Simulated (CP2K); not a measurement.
# PBE/def2-SVP run of C2H3F3 (1,1,2-trifluoroethane)

What is the vertical ionisation energy of C2H3F3 (1,1,2-trifluoroethane) at PBE/def2-SVP? 

The calculation is run with CP2K 2026.2.

2 further runs of the same task are left out: 1 that didn't finish, 1 set aside as unsound or not needed.

## Step 1: The molecule

C2H3F3 has 8 atoms, charge 0, and is taken as a singlet. SMILES: `FCC(F)F`. Geometry: relaxed at PBE0-D4/def2-TZVP. This is one conformer, not always the lowest.

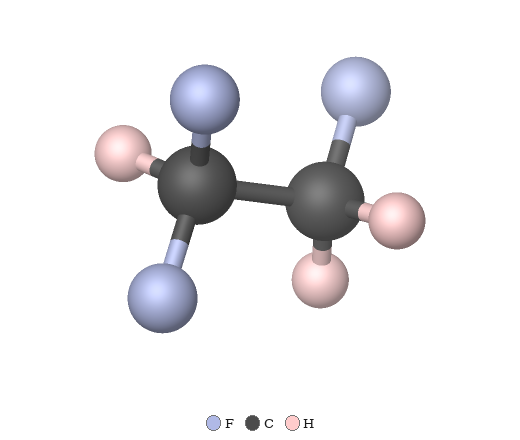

The structure, seen from a chosen angle (fluorine light blue, carbon dark grey, hydrogen pink).

## Step 2: The energy at PBE/def2-SVP

The input, molecule.inp:

```
&GLOBAL
   PROJECT_NAME molecule
   RUN_TYPE ENERGY
   PRINT_LEVEL MEDIUM
&END GLOBAL

&FORCE_EVAL
   METHOD Quickstep
   &DFT
      BASIS_SET_FILE_NAME ./def2_svp.basis
      POTENTIAL_FILE_NAME POTENTIAL
      ! Quickstep
      &QS
         METHOD GAPW
         EPS_DEFAULT 1.0E-10
      &END QS
      &MGRID
         CUTOFF 280
         REL_CUTOFF 50
         NGRIDS 4
      &END MGRID
      &POISSON
         PERIODIC NONE
         POISSON_SOLVER MULTIPOLE
      &END POISSON
      &SCF
         SCF_GUESS ATOMIC
         EPS_SCF 1.0E-07
         MAX_SCF 40
         &OT
            MINIMIZER CG
            PRECONDITIONER FULL_SINGLE_INVERSE
         &END OT
         &OUTER_SCF
            EPS_SCF 1.0E-07
            MAX_SCF 10
         &END OUTER_SCF
      &END SCF
      ! functional
      &XC
         &XC_FUNCTIONAL
            &GGA_X_PBE
            &END GGA_X_PBE
            &GGA_C_PBE
            &END GGA_C_PBE
         &END XC_FUNCTIONAL
      &END XC
      &PRINT
         &MOMENTS
            PERIODIC F
            REFERENCE COM
            MAX_MOMENT 1
         &END MOMENTS
         &MO_CUBES
            NLUMO 3
            NHOMO -1
            WRITE_CUBE F
         &END MO_CUBES
         &LOWDIN ON
         &END LOWDIN
         &HIRSHFELD OFF
         &END HIRSHFELD
      &END PRINT
   &END DFT
   ! atoms, cell and kinds
   &SUBSYS
      ! vacuum box
      &CELL
         ABC 9.2 9.5 9.7
         PERIODIC NONE
      &END CELL
      &COORD
         F     -1.142800    -0.681000     1.163100
         C     -0.188200     0.195100     0.711800
         C      0.172900    -0.152400    -0.711300
         F      0.824200    -1.335800    -0.756500
         F      1.011700     0.803600    -1.182200
         H      0.701700     0.118900     1.342500
         H     -0.588500     1.211500     0.747300
         H     -0.698800    -0.217000    -1.370500
      &END COORD
      &TOPOLOGY
         &CENTER_COORDINATES
         &END CENTER_COORDINATES
      &END TOPOLOGY
      &KIND F
         BASIS_SET def2-SVP
         POTENTIAL ALL
         LEBEDEV_GRID 194
         RADIAL_GRID 100
      &END KIND
      &KIND C
         BASIS_SET def2-SVP
         POTENTIAL ALL
         LEBEDEV_GRID 194
         RADIAL_GRID 100
      &END KIND
      &KIND H
         BASIS_SET def2-SVP
         POTENTIAL ALL
         LEBEDEV_GRID 194
         RADIAL_GRID 100
      &END KIND
   &END SUBSYS
&END FORCE_EVAL
```

Launch:

```console
$ OMP_NUM_THREADS=1 cp2k.psmp -i molecule.inp -o molecule.out
```

Output:

```text
CP2K| version string:                                       CP2K version 2026.2
[...]
 GLOBAL| Method name                                                        CP2K
[...]
 GLOBAL| Run type                                                         ENERGY
[...]
 DFT| Spin restricted Kohn-Sham (RKS) calculation                            RKS
 DFT| Multiplicity                                                             1
[...]
 DFT| Charge                                                                   0
[...]
 FUNCTIONAL| GGA_X_PBE:
[...]
 FUNCTIONAL| GGA_C_PBE:
[...]
 QS| Method:                                                                GAPW
[...]
 QS| Density cutoff [a.u.]:                                                140.0
[...]
 QS| Relative density cutoff [a.u.]:                                        25.0
[...]
                             - Atoms:                                          8
[...]
                             - Spherical basis functions:                     85
[...]
 Number of electrons:                                                         42
[...]
     1 OT CG       0.80E-01    0.6     0.55241269      -357.9868600772 -3.58E+02
[...]
     4 OT CG       0.52E-02    0.6     0.00000008      -376.8581340133 -7.96E-13
  *** SCF run converged in     4 steps ***
[...]
  Overlap energy of the core charge distribution:               0.00000251426379
  Self energy of the core charge distribution:               -376.14708416910514
  Core Hamiltonian energy:                                    -26.81389049261788
  Hartree energy:                                              84.17008686107025
  Exchange-correlation energy:                                -15.33569743037775
[...]
                     Mulliken Population Analysis
 #  Atom  Element  Kind  Atomic population                           Net charge
       1     F        1          9.232280                             -0.232280
       2     C        2          5.784420                              0.215580
       3     C        2          5.687640                              0.312360
       4     F        1          9.181908                             -0.181908
       5     F        1          9.190338                             -0.190338
       6     H        3          0.967763                              0.032237
       7     H        3          0.970033                              0.029967
       8     H        3          0.985618                              0.014382
 # Total charge                             42.000000                  0.000000
[...]
  Dipole moment [Debye]
    X= -0.4880596E+00 Y=  0.1196855E+01 Z=  0.1686887E+00  Total=      1.3035030
[...]
 HOMO - LUMO gap [eV] :    8.514129
 ENERGY| Total FORCE_EVAL ( QS ) energy [hartree]           -376.858134013261690
[...]
```

It took 82 s on 1 thread of Arm Neoverse V2, shared host; peak memory 0.48 GiB.

## Step 3: The doublet cation

The input, qs.inp:

```
&GLOBAL
  PROJECT_NAME qs
  RUN_TYPE ENERGY
  PRINT_LEVEL MEDIUM
&END
&FORCE_EVAL
  METHOD QUICKSTEP
  &DFT
    BASIS_SET_FILE_NAME ./def2_svp.basis
    POTENTIAL_FILE_NAME POTENTIAL
    CHARGE 1
    MULTIPLICITY 2
    UKS T
    &QS
      METHOD GAPW
      EPS_DEFAULT 1.0E-10
    &END
    &MGRID
      CUTOFF 280
      REL_CUTOFF 50
      NGRIDS 4
    &END
    &POISSON
      PERIODIC NONE
      POISSON_SOLVER MULTIPOLE
    &END
    &SCF
      SCF_GUESS ATOMIC
      EPS_SCF 1.0E-06
      MAX_SCF 50
      &OT ON
        MINIMIZER CG
        PRECONDITIONER FULL_ALL
      &END
      &OUTER_SCF
        EPS_SCF 1.0E-06
        MAX_SCF 5
      &END
    &END
    &XC
      &XC_FUNCTIONAL
        &GGA_X_PBE
        &END
        &GGA_C_PBE
        &END
      &END
    &END
    &PRINT
      &MOMENTS
        PERIODIC F
        REFERENCE COM
        MAX_MOMENT 1
      &END
      &MO_CUBES
        NLUMO 3
        NHOMO -1
        WRITE_CUBE F
      &END
      &LOWDIN ON
      &END
      &HIRSHFELD OFF
      &END
    &END
  &END
  &SUBSYS
    &CELL
      ABC [angstrom] 9.2 9.5 9.7
      PERIODIC NONE
    &END
    &COORD
      SCALED T
      F    0.38290761   0.43485789   0.62135052
      C    0.48666848   0.52707895   0.57482474
      C    0.52591848   0.49050000   0.42811340
      F    0.59671196   0.36593158   0.42345361
      F    0.61709239   0.59113158   0.37956701
      H    0.58339674   0.51905789   0.63984536
      H    0.44315761   0.63406842   0.57848454
      H    0.43116848   0.48370000   0.36015464
    &END
    &KIND F
      BASIS_SET def2-SVP
      POTENTIAL ALL
      LEBEDEV_GRID 194
      RADIAL_GRID 100
    &END
    &KIND C
      BASIS_SET def2-SVP
      POTENTIAL ALL
      LEBEDEV_GRID 194
      RADIAL_GRID 100
    &END
    &KIND H
      BASIS_SET def2-SVP
      POTENTIAL ALL
      LEBEDEV_GRID 194
      RADIAL_GRID 100
    &END
  &END
&END
```

Launch:

```console
$ OMP_NUM_THREADS=1 cp2k.psmp -i qs.inp > qs.out 2>&1
```

Output, cut to the lines that bear on the results:

```text
CP2K| version string:                                       CP2K version 2026.2
[...]
 GLOBAL| Method name                                                        CP2K
[...]
 GLOBAL| Run type                                                         ENERGY
[...]
 DFT| Spin unrestricted (spin-polarized) Kohn-Sham calculation               UKS
 DFT| Multiplicity                                                             2
[...]
 DFT| Charge                                                                   1
[...]
 FUNCTIONAL| GGA_X_PBE:
[...]
 FUNCTIONAL| GGA_C_PBE:
[...]
 QS| Method:                                                                GAPW
[...]
 QS| Density cutoff [a.u.]:                                                140.0
[...]
 QS| Relative density cutoff [a.u.]:                                        25.0
[...]
                             - Atoms:                                          8
[...]
                             - Spherical basis functions:                     85
[...]
 Number of electrons:                                                         21
[...]
     1 OT CG       0.15E+00    1.1     0.18532983      -356.9463677485 -3.57E+02
[...]
    21 OT CG       0.23E+00    1.1     0.00000077      -376.4393664768 -5.78E-10
  *** SCF run converged in    21 steps ***
[...]
  Overlap energy of the core charge distribution:               0.00000251426460
  Self energy of the core charge distribution:               -376.14708416910514
  Core Hamiltonian energy:                                    -27.48615119442941
  Hartree energy:                                              84.95251525795315
  Exchange-correlation energy:                                -14.92158949435830
[...]
                     Mulliken Population Analysis
 #  Atom  Element  Kind  Atomic population (alpha,beta) Net charge  Spin moment
       1     F        1         4.634243     4.401597    -0.035839     0.232646
       2     C        2         2.958835     2.830112     0.211053     0.128723
       3     C        2         2.888669     2.779786     0.331545     0.108883
       4     F        1         4.597939     4.408178    -0.006117     0.189761
       5     F        1         4.597452     4.421050    -0.018501     0.176402
[...]
  Dipole moment [Debye]
    X= -0.1121530E+01 Y=  0.1805280E+01 Z=  0.5101989E+00  Total=      2.1856733
[...]
 HOMO - LUMO gap [eV] :    0.413108
 ENERGY| Total FORCE_EVAL ( QS ) energy [hartree]           -376.439366476827388
[...]
```

It took 2.1 min on 1 thread of Arm Neoverse V2, shared host; peak memory 0.59 GiB.

## Step 4: Outcome

At PBE/def2-SVP:

| quantity | value |
| --- | --- |
| singlet C2H3F3: total energy | -376.85813 Eh |
| singlet C2H3F3: dipole moment | 1.30 D |
| singlet C2H3F3: HOMO energy | -7.60 eV |
| singlet C2H3F3: LUMO energy | 0.91 eV |
| singlet C2H3F3: HOMO–LUMO gap | 8.51 eV |
| doublet cation: total energy | -376.43937 Eh |
| doublet cation: HOMO energy (highest over α and β) | -15.62 eV |
| doublet cation: LUMO energy (lowest over α and β) | -15.20 eV |
| doublet cation: ⟨S²⟩ | 0.751 |
| vertical ionisation energy (to the doublet cation) | 11.395 eV |

In words: Removing an electron at fixed nuclei costs 11.40 eV (1099 kJ/mol). −ε(HOMO) before ionisation, 7.60 eV, is 3.79 eV below this ionisation energy.
